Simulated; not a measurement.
**Geometry relaxation of Sr8Hf8O23 (charge −1) (part 1 of 3)**

Sr8Hf8O23 (defect cell, 39 atoms in the cell, total charge −1), computed with DFT, PBEsol, PAW, plane waves.

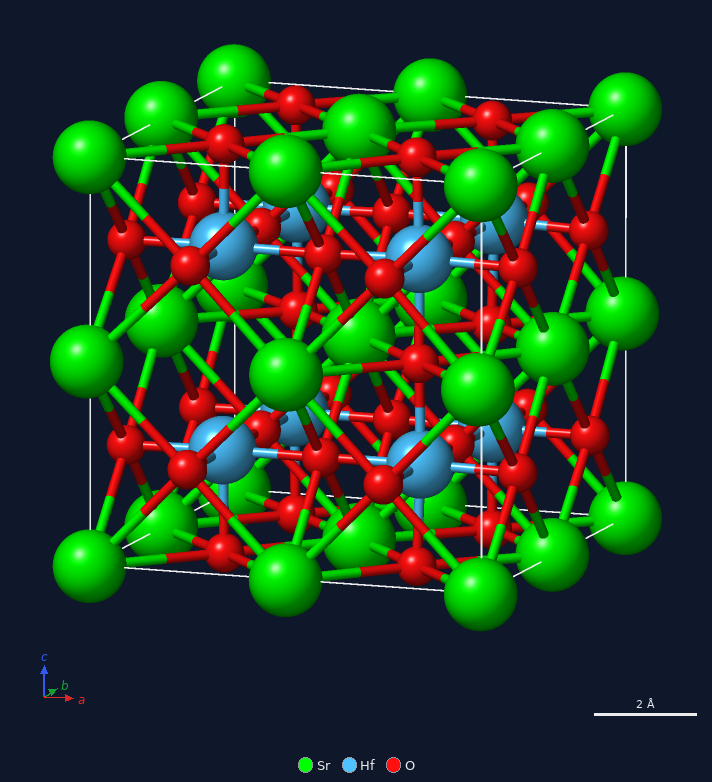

The input geometry (ball-and-stick view of the cell of the calculation, seen slightly off an axis).

## Input file
```yaml
crystal:
  lattice:
    - [8.211132, 0.000000, 0.000000]
    - [0.000000, 8.211132, 0.000000]
    - [0.000000, 0.000000, 8.211132]
  atoms:
    - { symbol: Sr, position: [0.998633, 0.998839, 0.997672] }
    - { symbol: Sr, position: [0.992543, 0.995562, 0.498366] }
    - { symbol: Sr, position: [0.996643, 0.500011, 0.000732] }
    - { symbol: Sr, position: [0.997488, 0.499851, 0.504509] }
    - { symbol: Sr, position: [0.500157, 0.997907, 0.997985] }
    - { symbol: Sr, position: [0.500633, 0.999083, 0.500044] }
    - { symbol: Sr, position: [0.503575, 0.497273, 0.004637] }
    - { symbol: Sr, position: [0.501816, 0.497037, 0.503670] }
    - { symbol: Hf, position: [0.246365, 0.249589, 0.252127], spin: 0.5 }
    - { symbol: Hf, position: [0.247398, 0.251992, 0.750617], spin: 0.5 }
    - { symbol: Hf, position: [0.245381, 0.748594, 0.251431] }
    - { symbol: Hf, position: [0.250834, 0.751154, 0.750233] }
    - { symbol: Hf, position: [0.751762, 0.250970, 0.251724] }
    - { symbol: Hf, position: [0.748966, 0.251231, 0.753892] }
    - { symbol: Hf, position: [0.748982, 0.750800, 0.246197] }
    - { symbol: Hf, position: [0.754662, 0.752541, 0.754925] }
    - { symbol: O, position: [0.250428, 0.250391, 0.000760] }
    - { symbol: O, position: [0.248136, 0.749078, 0.002362] }
    - { symbol: O, position: [0.252724, 0.752635, 0.500267] }
    - { symbol: O, position: [0.743377, 0.247140, 0.002701] }
    - { symbol: O, position: [0.748068, 0.250951, 0.498752] }
    - { symbol: O, position: [0.750531, 0.750314, 0.999268] }
    - { symbol: O, position: [0.750156, 0.746779, 0.500383] }
    - { symbol: O, position: [0.999919, 0.251399, 0.247469] }
    - { symbol: O, position: [0.001084, 0.252317, 0.748817] }
    - { symbol: O, position: [0.000379, 0.750287, 0.246312] }
    - { symbol: O, position: [0.998240, 0.747920, 0.747514] }
    - { symbol: O, position: [0.500259, 0.247139, 0.251662] }
    - { symbol: O, position: [0.504785, 0.251234, 0.748694] }
    - { symbol: O, position: [0.495667, 0.751472, 0.250630] }
    - { symbol: O, position: [0.493741, 0.752506, 0.754375] }
    - { symbol: O, position: [0.247983, 0.999774, 0.250786] }
    - { symbol: O, position: [0.254554, 0.001714, 0.749289] }
    - { symbol: O, position: [0.251627, 0.500224, 0.254122] }
    - { symbol: O, position: [0.251992, 0.500348, 0.749778] }
    - { symbol: O, position: [0.749673, 0.998217, 0.248892] }
    - { symbol: O, position: [0.751677, 0.001373, 0.752408] }
    - { symbol: O, position: [0.747095, 0.499623, 0.253872] }
    - { symbol: O, position: [0.747104, 0.501191, 0.751094] }
  symmetry: { detect: false }
kpoints:
  mp_grid: { grid: [1, 1, 1], shift: [0.25, 0.25, 0.25] }
hamiltonian:
  xc: pbesol
total_charge: -1
magnetization:
  spin_polarized: true
scf:
  occupations: { method: fermi_dirac, width: 0.01 }
relax:
  f_tol: 0.03
  max_steps: 80
  escape_saddle: false
  adjacent_minimum: "off"
output:
  forces: true
  eigenvalues: true
  populations: true
  charged_corrections: { epsilon: 26 }
```

Run on 8 threads of Arm Neoverse-V1, 18 GiB of memory available, shared host.

Launch command:
```bash
dft run in.yaml --threads 8 --pin off --max-ram 17100MiB --runs-dir r --events-out ev --progress --plain
```

## Log
```
Pseudopotentials: kind: paw
Functional definition: PBEsol
  exchange = pbesol_x
  correlation = pbesol_c
Crystal: 39 atoms, lattice volume = 553.617 Å³
Basis set: ecut = 420 eV, 10827 PW (Γ), exchange–correlation on 120×120×120 points (8 copies of the dense FFT grid, shifted against one another)
Bands: 257, of which v1, the nominal top of the filled ones, is band 214 counted from 1 (213 counted from 0)
Symmetry: 1 space group operations
k-points: 1
Non-local potential: Sr, projectors of the file, l = 0: 3, l = 1: 2, l = 2: 2
Non-local potential: Hf, projectors of the file, l = 0: 3, l = 1: 2, l = 2: 2, l = 3: 3
Non-local potential: O, projectors of the file, l = 0: 2, l = 1: 2, l = 2: 1
PAW form: soft (Blöchl's): semilocal exchange-correlation on the pseudo side does not see the compensation charge
PAW frozen core: Sr, regenerated for the run's functional, and the local potential with it (the file was generated under x = pbe(κ = 0.804, μ = 0.2195149727645171), c = pbe(β = 0.06672455060314922))
PAW frozen core: Hf, regenerated for the run's functional, and the local potential with it (the file was generated under x = pbe(κ = 0.804, μ = 0.2195149727645171), c = pbe(β = 0.06672455060314922))
PAW frozen core: O, regenerated for the run's functional, and the local potential with it (the file was generated under x = pbe(κ = 0.804, μ = 0.2195149727645171), c = pbe(β = 0.06672455060314922))
PAW one-centre angular grid: Sr, 110 points (default); XC on 64 Gauss nodes
PAW one-centre angular grid: Hf, 590 points (default); XC on 64 Gauss nodes
PAW one-centre angular grid: O, 110 points (default); XC on 64 Gauss nodes
Initial density: superposition of atomic densities (chi_scale 0.1, normalization cell, long waves kept (reshape's long-wave potential 0.23 eV rms))
Starting moments: Σ|m| = 1 μB on 2 of 39 sites
Initial wavefunctions: pseudopotential atomic-orbital guess
Functional: x = pbesol(κ = 0.804, μ = 0.12345679012345678), c = pbesol(β = 0.046)
SCF iter   1: F=—  HF=-165686.158674 eV  |F-HF|=—  |Δ(HF+E_count)|=         —  Δρ=4.66e-2 (↑4.64e-2 ↓4.66e-2)  dr2=4.66e1  dr2_m=3.44e-2  M=1.000 μB ∫|m|=1.111 μB  β_m=0.30  ethr=3.10e-3  ⟨swp⟩=7.0  Hψ=2125  notcnv=0  defer=36
Mixer restart at iter 1: flushing history
preconditioner: auto → Resta (q_TF=auto, 2.613 Å⁻¹)  ε∞=4.9  [insulator: Δε(μ)=0.141 eV  Ē_g=14.809 eV  σ=0.010 eV  W_gap=1.00  n_scr=170 (ndim 8)  ℏωp=29.4 eV  f_vac=0.000  D(μ)=0.18/eV (n_scr^D=0)  ε∞_Penn≈4.9]
spin=Collinear: Resta preconditioning applied to the charge; magnetization (m = ρ↑ − ρ↓) channel mixes plain (no charge-response kernel on spin).
SCF iter   2: F=—  HF=-165678.468578 eV  |F-HF|=—  |Δ(HF+E_count)|=    7.69e0  Δρ=2.15e-2 (↑2.12e-2 ↓2.15e-2)  dr2=1.17e1  dr2_m=1.77e-2  M=1.000 μB ∫|m|=1.086 μB  β_m=0.40  ethr=3.10e-3  ⟨swp⟩=4.0  Hψ=1016  notcnv=0  defer=72
SCF iter   3: F=—  HF=-165676.292061 eV  |F-HF|=—  |Δ(HF+E_count)|=    2.18e0  Δρ=9.90e-3 (↑9.71e-3 ↓9.90e-3)  dr2=2.67e0  dr2_m=5.01e-3  M=1.000 μB ∫|m|=1.085 μB  β_m=0.58  ethr=2.73e-3  ⟨swp⟩=2.5  Hψ=747  notcnv=0  defer=72
SCF iter   4: F=—  HF=-165675.865590 eV  |F-HF|=—  |Δ(HF+E_count)|=   4.26e-1  Δρ=3.46e-3 (↑3.46e-3 ↓2.81e-3)  dr2=1.83e-1  dr2_m=5.78e-3  M=0.999 μB ∫|m|=1.097 μB  β_m=0.64  ethr=6.24e-4  ⟨swp⟩=3.0  Hψ=1044  notcnv=0  defer=74
SCF iter   5: F=—  HF=-165675.919899 eV  |F-HF|=—  |Δ(HF+E_count)|=         —  Δρ=1.49e-3 (↑1.49e-3 ↓1.30e-3)  dr2=4.11e-2  dr2_m=8.14e-4  M=0.999 μB ∫|m|=1.094 μB  β_m=0.64  ethr=4.29e-5  ⟨swp⟩=4.0  Hψ=973  notcnv=0  defer=71
Mixer restart at iter 5: flushing history
SCF iter   6: F=—  HF=-165675.922028 eV  |F-HF|=—  |Δ(HF+E_count)|=   2.13e-3  Δρ=9.31e-4 (↑9.31e-4 ↓8.48e-4)  dr2=1.29e-2  dr2_m=1.96e-4  M=0.999 μB ∫|m|=1.097 μB  β_m=0.65  ethr=9.63e-6  ⟨swp⟩=3.0  Hψ=966  notcnv=0  defer=71
SCF iter   7: F=—  HF=-165675.924192 eV  |F-HF|=—  |Δ(HF+E_count)|=   2.16e-3  Δρ=4.20e-4 (↑4.20e-4 ↓3.89e-4)  dr2=3.48e-3  dr2_m=4.20e-5  M=0.999 μB ∫|m|=1.099 μB  β_m=0.68  ethr=3.02e-6  ⟨swp⟩=2.0  Hψ=955  notcnv=0  defer=71
SCF iter   8: F=—  HF=-165675.925039 eV  |F-HF|=—  |Δ(HF+E_count)|=   8.47e-4  Δρ=1.46e-4 (↑1.39e-4 ↓1.46e-4)  dr2=5.24e-4  dr2_m=3.28e-6  M=0.999 μB ∫|m|=1.102 μB  β_m=0.69  ethr=8.14e-7  ⟨swp⟩=2.0  Hψ=952  notcnv=0  defer=71
SCF iter   9: F=—  HF=-165675.925099 eV  |F-HF|=—  |Δ(HF+E_count)|=   5.95e-5  Δρ=7.75e-5 (↑7.75e-5 ↓7.03e-5)  dr2=1.26e-4  dr2_m=4.37e-7  M=0.999 μB ∫|m|=1.103 μB  β_m=0.74  ethr=1.23e-7  ⟨swp⟩=2.0  Hψ=937  notcnv=0  defer=71
SCF iter  10: F=—  HF=-165675.925124 eV  |F-HF|=—  |Δ(HF+E_count)|=   2.47e-5  Δρ=1.99e-5 (↑1.99e-5 ↓1.74e-5)  dr2=1.06e-5  dr2_m=1.55e-7  M=0.999 μB ∫|m|=1.103 μB  β_m=0.87  ethr=5.27e-9  ⟨swp⟩=15.0  Hψ=3179  notcnv=0
SCF iter  11: F=-165675.925121 eV  HF=-165675.925127 eV  |F-HF|=5.57e-6  |Δ(HF+E_count)|=   3.26e-6  Δρ=1.77e-5 (↑1.77e-5 ↓1.76e-5)  dr2=5.94e-6  dr2_m=2.53e-9  M=0.999 μB ∫|m|=1.103 μB  ethr=2.49e-9  ⟨swp⟩=5.0  Hψ=1624  notcnv=0
SCF 1 converged in 11 iterations: F = -165675.925121 eV  dr2 = 5.94e-6
  greatest PAW one-centre occupation: 0.999 electrons in one spin orbital (limit 2), on the Hf atom at site 10 (counted from 0), in its partial waves of l = 0
relax step   1: F+E_penalty+E_count = -165675.92512138 eV  Δ(F+E_penalty+E_count) = +0.000e0 eV  max|allowed force component| = 1.436e0 eV/Å  Δτ_max = 0.0000 Å  (11 SCF iters, dr2 threshold 2.25e-5 eV, accepted)
Initial density: handed on by an earlier stage of this run
Starting moments: Σ|m| = 1 μB on 2 of 39 sites; this step starts from the density that it was given
Initial wavefunctions: those handed on with the density
iter 1 solved again at ethr=2.73e-4 eV; its pass at ethr=3.10e-3 eV (dr2=1.17e0 eV) is discarded
SCF iter   1: F=—  HF=-165676.229197 eV  |F-HF|=—  |Δ(HF+E_count)|=         —  Δρ=6.64e-3 (↑6.64e-3 ↓5.54e-3)  dr2=1.21e0  dr2_m=2.12e-2  M=0.999 μB ∫|m|=1.127 μB  β_m=0.30  ethr=2.73e-4  ⟨swp⟩=2.0  Hψ=1684  notcnv=0  defer=72
preconditioner: auto → Resta (q_TF=auto, 2.613 Å⁻¹)  ε∞=5.2  [insulator: Δε(μ)=0.147 eV  Ē_g=14.323 eV  σ=0.010 eV  W_gap=1.00  n_scr=170 (ndim 8)  ℏωp=29.4 eV  f_vac=0.012  D(μ)=0.15/eV (n_scr^D=0)  ε∞_Penn≈5.2]
spin=Collinear: Resta preconditioning applied to the charge; magnetization (m = ρ↑ − ρ↓) channel mixes plain (no charge-response kernel on spin).
SCF iter   2: F=—  HF=-165676.088733 eV  |F-HF|=—  |Δ(HF+E_count)|=   1.40e-1  Δρ=4.52e-3 (↑4.52e-3 ↓3.78e-3)  dr2=6.02e-1  dr2_m=9.54e-3  M=1.000 μB ∫|m|=1.121 μB  β_m=0.61  ethr=2.73e-4  ⟨swp⟩=2.0  Hψ=527  notcnv=0  defer=72
SCF iter   3: F=—  HF=-165675.947315 eV  |F-HF|=—  |Δ(HF+E_count)|=   1.41e-1  Δρ=1.23e-3 (↑1.23e-3 ↓1.23e-3)  dr2=3.83e-2  dr2_m=2.09e-4  M=1.000 μB ∫|m|=1.112 μB  β_m=0.59  ethr=1.41e-4  ⟨swp⟩=3.0  Hψ=846  notcnv=0  defer=72
SCF iter   4: F=—  HF=-165675.940110 eV  |F-HF|=—  |Δ(HF+E_count)|=   7.21e-3  Δρ=6.14e-4 (↑6.14e-4 ↓4.87e-4)  dr2=6.14e-3  dr2_m=1.98e-4  M=1.000 μB ∫|m|=1.111 μB  β_m=0.73  ethr=8.97e-6  ⟨swp⟩=3.0  Hψ=921  notcnv=0  defer=72
SCF iter   5: F=—  HF=-165675.940595 eV  |F-HF|=—  |Δ(HF+E_count)|=   4.86e-4  Δρ=1.93e-4 (↑1.93e-4 ↓1.61e-4)  dr2=9.63e-4  dr2_m=1.16e-5  M=1.000 μB ∫|m|=1.110 μB  β_m=0.75  ethr=1.44e-6  ⟨swp⟩=2.0  Hψ=940  notcnv=0  defer=72
SCF iter   6: F=—  HF=-165675.940608 eV  |F-HF|=—  |Δ(HF+E_count)|=   1.28e-5  Δρ=1.11e-4 (↑1.11e-4 ↓9.34e-5)  dr2=2.66e-4  dr2_m=3.07e-6  M=1.000 μB ∫|m|=1.110 μB  β_m=0.76  ethr=2.26e-7  ⟨swp⟩=2.0  Hψ=861  notcnv=0  defer=72
relax step   2: F+E_penalty+E_count = -165675.94053266 eV  Δ(F+E_penalty+E_count) = -1.541e-2 eV  max|allowed force component| = 1.196e0 eV/Å  Δτ_max = 0.1971 Å  (7 SCF iters, dr2 threshold 1.00e-4 eV, accepted)
preconditioner: auto → Resta (q_TF=auto, 2.613 Å⁻¹)  ε∞=5.2  [insulator: Δε(μ)=0.115 eV  Ē_g=14.268 eV  σ=0.010 eV  W_gap=0.99  n_scr=170 (ndim 8)  ℏωp=29.4 eV  f_vac=0.010  D(μ)=0.68/eV (n_scr^D=0)  ε∞_Penn≈5.2]
spin=Collinear: Resta preconditioning applied to the charge; magnetization (m = ρ↑ − ρ↓) channel mixes plain (no charge-response kernel on spin).
relax step   3: F+E_penalty+E_count = -165676.34430540 eV  Δ(F+E_penalty+E_count) = -4.038e-1 eV  max|allowed force component| = 5.635e-1 eV/Å  Δτ_max = 0.2000 Å  (10 SCF iters, dr2 threshold 8.94e-5 eV, accepted)
preconditioner: auto → Resta (q_TF=auto, 2.613 Å⁻¹)  ε∞=5.2  [insulator: Δε(μ)=0.163 eV  Ē_g=14.310 eV  σ=0.010 eV  W_gap=1.00  n_scr=170 (ndim 8)  ℏωp=29.4 eV  f_vac=0.008  D(μ)=0.06/eV (n_scr^D=0)  ε∞_Penn≈5.2]
spin=Collinear: Resta preconditioning applied to the charge; magnetization (m = ρ↑ − ρ↓) channel mixes plain (no charge-response kernel on spin).
relax step   4: F+E_penalty+E_count = -165677.01856178 eV  Δ(F+E_penalty+E_count) = -6.743e-1 eV  max|allowed force component| = 4.922e-1 eV/Å  Δτ_max = 0.2000 Å  (8 SCF iters, dr2 threshold 7.05e-5 eV, accepted)
preconditioner: auto → Resta (q_TF=auto, 2.613 Å⁻¹)  ε∞=5.2  [insulator: Δε(μ)=0.175 eV  Ē_g=14.291 eV  σ=0.010 eV  W_gap=1.00  n_scr=170 (ndim 8)  ℏωp=29.4 eV  f_vac=0.006  D(μ)=0.03/eV (n_scr^D=0)  ε∞_Penn≈5.2]
spin=Collinear: Resta preconditioning applied to the charge; magnetization (m = ρ↑ − ρ↓) channel mixes plain (no charge-response kernel on spin).
relax step   5: F+E_penalty+E_count = -165677.39065255 eV  Δ(F+E_penalty+E_count) = -3.721e-1 eV  max|allowed force component| = 3.810e-1 eV/Å  Δτ_max = 0.1961 Å  (8 SCF iters, dr2 threshold 5.37e-5 eV, accepted)
preconditioner: auto → Resta (q_TF=auto, 2.613 Å⁻¹)  ε∞=5.2  [insulator: Δε(μ)=0.141 eV  Ē_g=14.342 eV  σ=0.010 eV  W_gap=1.00  n_scr=170 (ndim 8)  ℏωp=29.4 eV  f_vac=0.005  D(μ)=0.20/eV (n_scr^D=0)  ε∞_Penn≈5.2]
spin=Collinear: Resta preconditioning applied to the charge; magnetization (m = ρ↑ − ρ↓) channel mixes plain (no charge-response kernel on spin).
relax step   6: F+E_penalty+E_count = -165677.59131636 eV  Δ(F+E_penalty+E_count) = -2.007e-1 eV  max|allowed force component| = 2.029e-1 eV/Å  Δτ_max = 0.2000 Å  (8 SCF iters, dr2 threshold 8.70e-5 eV, accepted)
preconditioner: auto → Resta (q_TF=auto, 2.613 Å⁻¹)  ε∞=5.2  [insulator: Δε(μ)=0.224 eV  Ē_g=14.338 eV  σ=0.010 eV  W_gap=1.00  n_scr=170 (ndim 8)  ℏωp=29.4 eV  f_vac=0.004  D(μ)=0.00/eV (n_scr^D=0)  ε∞_Penn≈5.2]
spin=Collinear: Resta preconditioning applied to the charge; magnetization (m = ρ↑ − ρ↓) channel mixes plain (no charge-response kernel on spin).
```
